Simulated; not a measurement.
Ir16Cl: molecular dynamics (part 1 of 4)

- system: Ir16Cl (slab, 17 atoms in the cell)
- method: DFT PBE-D3(BJ), scalar-relativistic, plane waves, PAW, PAW set soft_1, no spin polarisation

The input holds or restrains some coordinates. It belongs to a series of runs on one base structure; here: dynamics from the last frame of the run before.

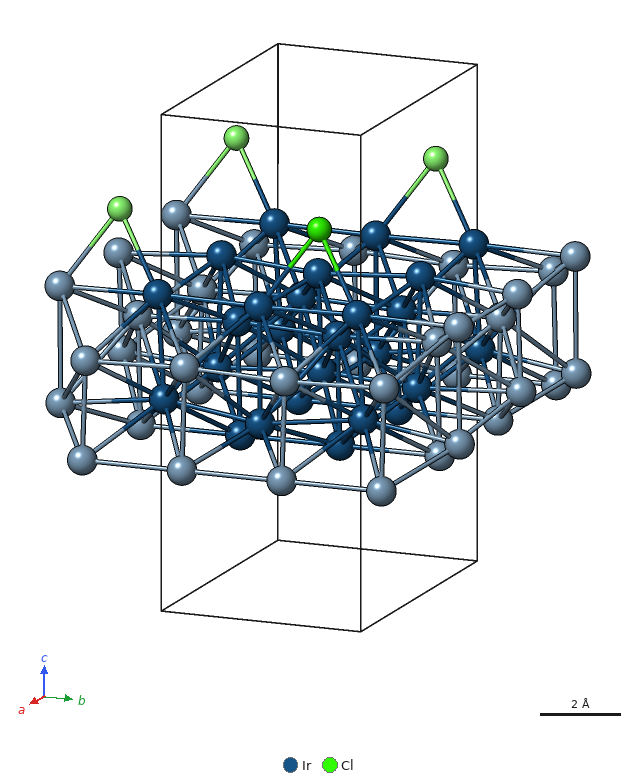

Fig. 1: The structure as given in the input (ball-and-stick view of the cell of the calculation, with the vacuum cut short, seen slightly off an axis; neighbours outside the cell are drawn fainter). An atom can appear more than once, as a periodic image.

The input
```yaml
crystal:
  lattice:
    - [7.68, 0.0, 0.0]
    - [0.0, 5.43058, 0.0]
    - [0.0, 0.0, 16.072935]
  atoms:
    - { symbol: Ir, position: [0.25, 0.25, 0.0622164] }
    - { symbol: Ir, position: [0.75, 0.25, 0.0622164] }
    - { symbol: Ir, position: [0.25, 0.75, 0.0622164] }
    - { symbol: Ir, position: [0.75, 0.75, 0.0622164] }
    - { symbol: Ir, position: [0.01615787, 0.02337796, 0.14351015] }
    - { symbol: Ir, position: [0.51322066, -0.00184988, 0.13680905] }
    - { symbol: Ir, position: [0.00051706, 0.49602465, 0.11784087] }
    - { symbol: Ir, position: [0.50938506, 0.51720421, 0.14715356] }
    - { symbol: Ir, position: [0.24779255, 0.26291607, 0.22891488] }
    - { symbol: Ir, position: [0.74480807, 0.23231546, 0.24487254] }
    - { symbol: Ir, position: [0.23292117, 0.75645537, 0.22143408] }
    - { symbol: Ir, position: [0.75172296, 0.73717394, 0.23904956] }
    - { symbol: Ir, position: [0.00100293, -0.01636949, 0.30969499] }
    - { symbol: Ir, position: [0.48629635, 0.00163315, 0.31417547] }
    - { symbol: Ir, position: [-0.00203605, 0.4898379, 0.30653625] }
    - { symbol: Ir, position: [0.4862944, 0.48579702, 0.30143579] }
    - { symbol: Cl, position: [0.91355797, 0.74149825, 0.42996039] }
basis:
  ecutwfc: 420.0
kpoints:
  mp_grid: { grid: [2, 3, 1] }
hamiltonian:
  xc: pbe
  dispersion: d3bj
  pseudopotentials: { kind: paw, paw: { folder: soft_1 } }
scf:
  occupations: { method: fermi_dirac, width: 0.1 }
  lower_state_search: "off"
md:
  timestep: 2
  n_steps: 150
  ensemble: nvt_langevin
  temperature: 1800.0
  initial_velocities: maxwell_boltzmann
  seed: 918192
  friction: 0.02
  constraints: [{ sites: [0, 1, 2, 3] }]
```

Machine: 4 threads of Arm Neoverse V2, 24 GiB of memory available, shared host.

Command:
```bash
dft run input.yaml --threads 4 --pin off --max-ram 10240MiB --backend cpu --events-out ev --progress --plain --runs-dir out
```

Output
```
Warning: md: disabling space-group detection — thermal motion breaks the input geometry's symmetry, so no spatial operation reduces the k-mesh or symmetrises the density; time reversal is kept, so that k and −k are solved as one point where they differ and the mesh holds both, and exact exchange and, on two spinor components, a DFT+U term hold to it where the run has them: on two components no moment then forms, and a state that bears one, which a typed moment (crystal.atoms[].spin; refused beside efield: under a hybrid functional) reaches, can lie lower, under hf by electronvolts; crystal.symmetry.detect: false (a key that needs symmetry detection or time reversal refuses this as the deck is read) with time_reversal: false beside it drops time reversal too
Engine: dft, aarch64-unknown-linux-gnu
Pseudopotentials: kind: paw
Pseudopotential: Ir, paw, valence charge 17, recommended cutoff 420 eV (normal), [file]
Pseudopotential: Cl, paw, valence charge 7, recommended cutoff 420 eV (normal), [file]
Functional definition: PBE
  parameter kappa = 0.804
  parameter beta = 0.06672455060314922
  exchange = pbe_x(kappa = kappa, mu = beta*pi^2/3)
  correlation = pbe_c(beta = beta)
Crystal: 17 atoms, lattice volume = 670.352 Å³
Basis set: ecut = 420 eV, 13095 PW (Γ), exchange–correlation on 108×80×216 points (8 copies of the dense FFT grid, shifted against one another)
Bands: 168, of which v1, the nominal top of the filled ones, is band 140 counted from 1 (139 counted from 0)
Symmetry: 1 space group operations
k-points: 4 of 6 (time reversal used)
Non-local potential: Ir, projectors of the file, l = 0: 3, l = 1: 2, l = 2: 2, l = 3: 1
Non-local potential: Cl, projectors of the file, l = 0: 2, l = 1: 2, l = 2: 1
PAW form: soft (Blöchl's): semilocal exchange-correlation on the pseudo side does not see the compensation charge
PAW one-centre angular grid: Ir, 590 points (default); XC on 64 Gauss nodes
PAW one-centre angular grid: Cl, 110 points (default); XC on 64 Gauss nodes
Initial density: superposition of atomic densities (neutral atoms: chi_scale 0, normalization atom)
Initial wavefunctions: pseudopotential atomic-orbital guess
Functional: x = pbe(κ = 0.804, μ = 0.2195149727645171), c = pbe(β = 0.06672455060314922)
SCF iter   1: F=—  HF=-192063.906706 eV  |F-HF|=—  |Δ(HF+E_count)|=         —  Δρ=3.09e-2  dr2=1.22e1  ethr=3.10e-3  ⟨swp⟩=7.5  Hψ=2950  notcnv=0  defer=5
preconditioner: auto → LDOS  [metal: Δε(μ)=0.049 eV  Ē_g=6.043 eV  σ=0.100 eV  W_gap=0.12  n_scr=144 (ndim 8)  ℏωp=17.6 eV  f_vac=0.524  D(μ)=26.36/eV (n_scr^D=210)  β→1.0]
SCF iter   2: F=—  HF=-192063.422963 eV  |F-HF|=—  |Δ(HF+E_count)|=   4.84e-1  Δρ=2.62e-2  dr2=9.06e0  ethr=3.10e-3  ⟨swp⟩=3.8  Hψ=1888  notcnv=0  defer=16
SCF iter   3: F=—  HF=-192061.341557 eV  |F-HF|=—  |Δ(HF+E_count)|=    2.08e0  Δρ=5.03e-3  dr2=5.25e-1  ethr=3.10e-3  ⟨swp⟩=2.5  Hψ=1122  notcnv=0  defer=17
SCF iter   4: F=—  HF=-192061.239005 eV  |F-HF|=—  |Δ(HF+E_count)|=   1.03e-1  Δρ=1.75e-3  dr2=4.24e-2  ethr=1.88e-4  ⟨swp⟩=3.0  Hψ=1305  notcnv=0  defer=17
SCF iter   5: F=—  HF=-192061.236146 eV  |F-HF|=—  |Δ(HF+E_count)|=   2.86e-3  Δρ=7.07e-4  dr2=6.20e-3  ethr=1.52e-5  ⟨swp⟩=2.0  Hψ=983  notcnv=0  defer=17
SCF iter   6: F=—  HF=-192061.236730 eV  |F-HF|=—  |Δ(HF+E_count)|=   5.84e-4  Δρ=3.29e-4  dr2=1.60e-3  ethr=2.22e-6  ⟨swp⟩=3.0  Hψ=1172  notcnv=0  defer=17
SCF iter   7: F=—  HF=-192061.236598 eV  |F-HF|=—  |Δ(HF+E_count)|=   1.31e-4  Δρ=1.08e-4  dr2=1.34e-4  ethr=5.73e-7  ⟨swp⟩=2.2  Hψ=1034  notcnv=0  defer=17
SCF iter   8: F=—  HF=-192061.236621 eV  |F-HF|=—  |Δ(HF+E_count)|=   2.29e-5  Δρ=4.48e-5  dr2=2.51e-5  ethr=4.82e-8  ⟨swp⟩=2.2  Hψ=955  notcnv=0  defer=17
SCF iter   9: F=—  HF=-192061.236631 eV  |F-HF|=—  |Δ(HF+E_count)|=   9.69e-6  Δρ=1.88e-5  dr2=7.10e-6  ethr=9.00e-9  ⟨swp⟩=2.8  Hψ=1009  notcnv=0  defer=17
SCF iter  10: F=—  HF=-192061.237266 eV  |F-HF|=—  |Δ(HF+E_count)|=   6.35e-4  Δρ=7.36e-6  dr2=1.01e-6  ethr=2.54e-9  ⟨swp⟩=2.0  Hψ=992  notcnv=0  defer=19
SCF iter  11: F=—  HF=-192061.237266 eV  |F-HF|=—  |Δ(HF+E_count)|=   4.16e-8  Δρ=3.48e-6  dr2=1.67e-7  ethr=3.62e-10  ⟨swp⟩=2.0  Hψ=949  notcnv=0  defer=19
SCF iter  12: F=—  HF=-192061.237266 eV  |F-HF|=—  |Δ(HF+E_count)|=   2.65e-8  Δρ=1.44e-6  dr2=3.22e-8  ethr=5.98e-11  ⟨swp⟩=2.2  Hψ=1057  notcnv=0  defer=19
SCF iter  13: F=-192061.237266 eV  HF=-192061.237266 eV  |F-HF|=1.05e-9  |Δ(HF+E_count)|=   8.15e-9  Δρ=6.05e-7  dr2=3.89e-9  ethr=6.09e-12  ⟨swp⟩=4.8  Hψ=2265  notcnv=0
SCF 1 converged in 13 iterations: F = -192061.237266 eV  dr2 = 3.89e-9
  greatest PAW one-centre occupation: 1.000 electrons in one spin orbital (limit 2), on the Ir atom at site 6 (counted from 0), in its partial waves of l = 0
md step     0: t =     0.00 fs  T =  1800.0 K  F+E_penalty+E_count = -192061.23726565 eV  E_kin = 3.024684 eV  (13 SCF iters)
Initial density: handed on by an earlier stage of this run
Initial wavefunctions: those handed on with the density
iter 1 solved again at ethr=1.39e-5 eV; its pass at ethr=3.10e-3 eV (dr2=3.88e-2 eV) is discarded
SCF iter   1: F=—  HF=-192061.262699 eV  |F-HF|=—  |Δ(HF+E_count)|=         —  Δρ=1.11e-3  dr2=9.95e-3  ethr=1.39e-5  ⟨swp⟩=2.8  Hψ=3287  notcnv=0
preconditioner: auto → LDOS  [metal: Δε(μ)=0.012 eV  Ē_g=5.832 eV  σ=0.100 eV  W_gap=0.03  n_scr=144 (ndim 8)  ℏωp=17.6 eV  f_vac=0.531  D(μ)=28.13/eV (n_scr^D=244)  β→1.0]
SCF iter   2: F=—  HF=-192061.262589 eV  |F-HF|=—  |Δ(HF+E_count)|=   1.10e-4  Δρ=5.36e-4  dr2=3.63e-3  ethr=3.57e-6  ⟨swp⟩=2.0  Hψ=1060  notcnv=0
SCF iter   3: F=—  HF=-192061.261878 eV  |F-HF|=—  |Δ(HF+E_count)|=   7.11e-4  Δρ=2.32e-4  dr2=7.86e-4  ethr=1.30e-6  ⟨swp⟩=2.0  Hψ=1126  notcnv=0
SCF iter   4: F=—  HF=-192061.261736 eV  |F-HF|=—  |Δ(HF+E_count)|=   1.41e-4  Δρ=8.41e-5  dr2=9.01e-5  ethr=2.82e-7  ⟨swp⟩=3.5  Hψ=1486  notcnv=0
SCF iter   5: F=—  HF=-192061.261704 eV  |F-HF|=—  |Δ(HF+E_count)|=   3.26e-5  Δρ=2.51e-5  dr2=9.76e-6  ethr=3.23e-8  ⟨swp⟩=2.2  Hψ=1025  notcnv=0
SCF iter   6: F=—  HF=-192061.262366 eV  |F-HF|=—  |Δ(HF+E_count)|=   6.63e-4  Δρ=9.52e-6  dr2=1.38e-6  ethr=3.50e-9  ⟨swp⟩=2.0  Hψ=928  notcnv=0
SCF iter   7: F=—  HF=-192061.262367 eV  |F-HF|=—  |Δ(HF+E_count)|=   2.56e-7  Δρ=3.79e-6  dr2=2.24e-7  ethr=4.96e-10  ⟨swp⟩=2.0  Hψ=1008  notcnv=0
SCF iter   8: F=—  HF=-192061.262367 eV  |F-HF|=—  |Δ(HF+E_count)|=   2.48e-8  Δρ=1.46e-6  dr2=2.91e-8  ethr=8.05e-11  ⟨swp⟩=2.0  Hψ=932  notcnv=0
SCF iter   9: F=-192061.262367 eV  HF=-192061.262367 eV  |F-HF|=3.61e-9  |Δ(HF+E_count)|=   6.23e-9  Δρ=6.55e-7  dr2=5.67e-9  ethr=6.09e-12  ⟨swp⟩=4.8  Hψ=2137  notcnv=0
SCF 2 converged in 9 iterations: F = -192061.262367 eV  dr2 = 5.67e-9
md step     1: t =     2.00 fs  T =  1785.6 K  F+E_penalty+E_count = -192061.26236660 eV  E_kin = 3.000545 eV  (9 SCF iters)
[... from here on the SCF iterations and repeated set-up lines of each step are left out, up to the last step ...]
md step     2: t =     4.00 fs  T =  1578.2 K  F+E_penalty+E_count = -192061.28104855 eV  E_kin = 2.652048 eV  (9 SCF iters)
md step     3: t =     6.00 fs  T =  1468.4 K  F+E_penalty+E_count = -192061.30147418 eV  E_kin = 2.467422 eV  (9 SCF iters)
md step     4: t =     8.00 fs  T =  1480.0 K  F+E_penalty+E_count = -192061.31620877 eV  E_kin = 2.486959 eV  (9 SCF iters)
md step     5: t =    10.00 fs  T =  1633.7 K  F+E_penalty+E_count = -192061.31749783 eV  E_kin = 2.745304 eV  (6 SCF iters)
md step     6: t =    12.00 fs  T =  1808.0 K  F+E_penalty+E_count = -192061.30252095 eV  E_kin = 3.038135 eV  (7 SCF iters)
md step     7: t =    14.00 fs  T =  1679.5 K  F+E_penalty+E_count = -192061.27671200 eV  E_kin = 2.822134 eV  (7 SCF iters)
md step     8: t =    16.00 fs  T =  1771.7 K  F+E_penalty+E_count = -192061.23946394 eV  E_kin = 2.977177 eV  (7 SCF iters)
md step     9: t =    18.00 fs  T =  2036.5 K  F+E_penalty+E_count = -192061.18515960 eV  E_kin = 3.422177 eV  (7 SCF iters)
md step    10: t =    20.00 fs  T =  1957.1 K  F+E_penalty+E_count = -192061.12182774 eV  E_kin = 3.288727 eV  (9 SCF iters)
md step    11: t =    22.00 fs  T =  1783.1 K  F+E_penalty+E_count = -192061.05732971 eV  E_kin = 2.996269 eV  (7 SCF iters)
md step    12: t =    24.00 fs  T =  1734.8 K  F+E_penalty+E_count = -192060.99421467 eV  E_kin = 2.915058 eV  (7 SCF iters)
md step    13: t =    26.00 fs  T =  1523.6 K  F+E_penalty+E_count = -192060.94176832 eV  E_kin = 2.560249 eV  (7 SCF iters)
md step    14: t =    28.00 fs  T =  1819.8 K  F+E_penalty+E_count = -192060.90816182 eV  E_kin = 3.058021 eV  (7 SCF iters)
md step    15: t =    30.00 fs  T =  1524.6 K  F+E_penalty+E_count = -192060.88607646 eV  E_kin = 2.561931 eV  (7 SCF iters)
md step    16: t =    32.00 fs  T =  1649.1 K  F+E_penalty+E_count = -192060.86581337 eV  E_kin = 2.771175 eV  (7 SCF iters)
md step    17: t =    34.00 fs  T =  1725.0 K  F+E_penalty+E_count = -192060.84334787 eV  E_kin = 2.898694 eV  (7 SCF iters)
md step    18: t =    36.00 fs  T =  1903.1 K  F+E_penalty+E_count = -192060.81753650 eV  E_kin = 3.197915 eV  (7 SCF iters)
md step    19: t =    38.00 fs  T =  1810.0 K  F+E_penalty+E_count = -192060.79640420 eV  E_kin = 3.041410 eV  (7 SCF iters)
md step    20: t =    40.00 fs  T =  1881.5 K  F+E_penalty+E_count = -192060.78469201 eV  E_kin = 3.161560 eV  (9 SCF iters)
md step    21: t =    42.00 fs  T =  1807.8 K  F+E_penalty+E_count = -192060.76808589 eV  E_kin = 3.037771 eV  (7 SCF iters)
md step    22: t =    44.00 fs  T =  1770.5 K  F+E_penalty+E_count = -192060.73441557 eV  E_kin = 2.975074 eV  (7 SCF iters)
md step    23: t =    46.00 fs  T =  1758.1 K  F+E_penalty+E_count = -192060.69281145 eV  E_kin = 2.954260 eV  (7 SCF iters)
md step    24: t =    48.00 fs  T =  1670.5 K  F+E_penalty+E_count = -192060.65180802 eV  E_kin = 2.807122 eV  (7 SCF iters)
md step    25: t =    50.00 fs  T =  1673.3 K  F+E_penalty+E_count = -192060.60619074 eV  E_kin = 2.811719 eV  (6 SCF iters)
md step    26: t =    52.00 fs  T =  1758.9 K  F+E_penalty+E_count = -192060.55413729 eV  E_kin = 2.955692 eV  (7 SCF iters)
md step    27: t =    54.00 fs  T =  1915.5 K  F+E_penalty+E_count = -192060.49343565 eV  E_kin = 3.218809 eV  (7 SCF iters)
md step    28: t =    56.00 fs  T =  1916.5 K  F+E_penalty+E_count = -192060.41754333 eV  E_kin = 3.220382 eV  (6 SCF iters)
md step    29: t =    58.00 fs  T =  1672.1 K  F+E_penalty+E_count = -192060.34494671 eV  E_kin = 2.809828 eV  (7 SCF iters)
md step    30: t =    60.00 fs  T =  1684.0 K  F+E_penalty+E_count = -192060.29170686 eV  E_kin = 2.829820 eV  (9 SCF iters)
md step    31: t =    62.00 fs  T =  1867.0 K  F+E_penalty+E_count = -192060.24599534 eV  E_kin = 3.137260 eV  (7 SCF iters)
md step    32: t =    64.00 fs  T =  1772.1 K  F+E_penalty+E_count = -192060.21089514 eV  E_kin = 2.977842 eV  (7 SCF iters)
md step    33: t =    66.00 fs  T =  1821.7 K  F+E_penalty+E_count = -192060.18426417 eV  E_kin = 3.061184 eV  (7 SCF iters)
md step    34: t =    68.00 fs  T =  1742.1 K  F+E_penalty+E_count = -192060.16298186 eV  E_kin = 2.927411 eV  (6 SCF iters)
md step    35: t =    70.00 fs  T =  1653.5 K  F+E_penalty+E_count = -192060.14489760 eV  E_kin = 2.778495 eV  (7 SCF iters)
md step    36: t =    72.00 fs  T =  1331.9 K  F+E_penalty+E_count = -192060.12852814 eV  E_kin = 2.238106 eV  (7 SCF iters)
md step    37: t =    74.00 fs  T =  1096.5 K  F+E_penalty+E_count = -192060.13123558 eV  E_kin = 1.842560 eV  (6 SCF iters)
md step    38: t =    76.00 fs  T =  1199.0 K  F+E_penalty+E_count = -192060.15082047 eV  E_kin = 2.014711 eV  (7 SCF iters)
md step    39: t =    78.00 fs  T =  1300.1 K  F+E_penalty+E_count = -192060.17596213 eV  E_kin = 2.184629 eV  (7 SCF iters)
md step    40: t =    80.00 fs  T =  1549.6 K  F+E_penalty+E_count = -192060.20481783 eV  E_kin = 2.603895 eV  (9 SCF iters)
md step    41: t =    82.00 fs  T =  1368.7 K  F+E_penalty+E_count = -192060.23653469 eV  E_kin = 2.300003 eV  (6 SCF iters)
md step    42: t =    84.00 fs  T =  1692.3 K  F+E_penalty+E_count = -192060.26401749 eV  E_kin = 2.843669 eV  (7 SCF iters)
md step    43: t =    86.00 fs  T =  1690.0 K  F+E_penalty+E_count = -192060.27484133 eV  E_kin = 2.839784 eV  (6 SCF iters)
md step    44: t =    88.00 fs  T =  1642.3 K  F+E_penalty+E_count = -192060.26425930 eV  E_kin = 2.759611 eV  (6 SCF iters)
md step    45: t =    90.00 fs  T =  1523.1 K  F+E_penalty+E_count = -192060.24299986 eV  E_kin = 2.559348 eV  (7 SCF iters)
md step    46: t =    92.00 fs  T =  1454.2 K  F+E_penalty+E_count = -192060.22113692 eV  E_kin = 2.443687 eV  (6 SCF iters)
md step    47: t =    94.00 fs  T =  1328.6 K  F+E_penalty+E_count = -192060.20079927 eV  E_kin = 2.232507 eV  (7 SCF iters)
md step    48: t =    96.00 fs  T =  1362.1 K  F+E_penalty+E_count = -192060.18184180 eV  E_kin = 2.288796 eV  (6 SCF iters)
md step    49: t =    98.00 fs  T =  1455.0 K  F+E_penalty+E_count = -192060.15785457 eV  E_kin = 2.444902 eV  (6 SCF iters)
md step    50: t =   100.00 fs  T =  1458.0 K  F+E_penalty+E_count = -192060.13444980 eV  E_kin = 2.449935 eV  (8 SCF iters)
md step    51: t =   102.00 fs  T =  1503.6 K  F+E_penalty+E_count = -192060.11341841 eV  E_kin = 2.526625 eV  (7 SCF iters)
md step    52: t =   104.00 fs  T =  1645.4 K  F+E_penalty+E_count = -192060.09775741 eV  E_kin = 2.764958 eV  (7 SCF iters)
md step    53: t =   106.00 fs  T =  1864.3 K  F+E_penalty+E_count = -192060.08187546 eV  E_kin = 3.132710 eV  (6 SCF iters)
md step    54: t =   108.00 fs  T =  2053.2 K  F+E_penalty+E_count = -192060.05221597 eV  E_kin = 3.450173 eV  (7 SCF iters)
md step    55: t =   110.00 fs  T =  1640.8 K  F+E_penalty+E_count = -192060.01837722 eV  E_kin = 2.757245 eV  (7 SCF iters)
md step    56: t =   112.00 fs  T =  1633.5 K  F+E_penalty+E_count = -192060.00764728 eV  E_kin = 2.744894 eV  (6 SCF iters)
md step    57: t =   114.00 fs  T =  1355.1 K  F+E_penalty+E_count = -192060.02637997 eV  E_kin = 2.277147 eV  (6 SCF iters)
md step    58: t =   116.00 fs  T =  1239.2 K  F+E_penalty+E_count = -192060.06449332 eV  E_kin = 2.082357 eV  (6 SCF iters)
md step    59: t =   118.00 fs  T =  1282.9 K  F+E_penalty+E_count = -192060.11456409 eV  E_kin = 2.155764 eV  (7 SCF iters)
md step    60: t =   120.00 fs  T =  1244.9 K  F+E_penalty+E_count = -192060.17397650 eV  E_kin = 2.091822 eV  (8 SCF iters)
md step    61: t =   122.00 fs  T =  1505.9 K  F+E_penalty+E_count = -192060.23354161 eV  E_kin = 2.530527 eV  (7 SCF iters)
md step    62: t =   124.00 fs  T =  1655.0 K  F+E_penalty+E_count = -192060.27559614 eV  E_kin = 2.781057 eV  (7 SCF iters)
```

The PBE-D3(BJ) dynamics run behind this (17 atoms in its input) took 32 min on 4 threads of Arm Neoverse V2. The machine was shared, and the program was a development build.
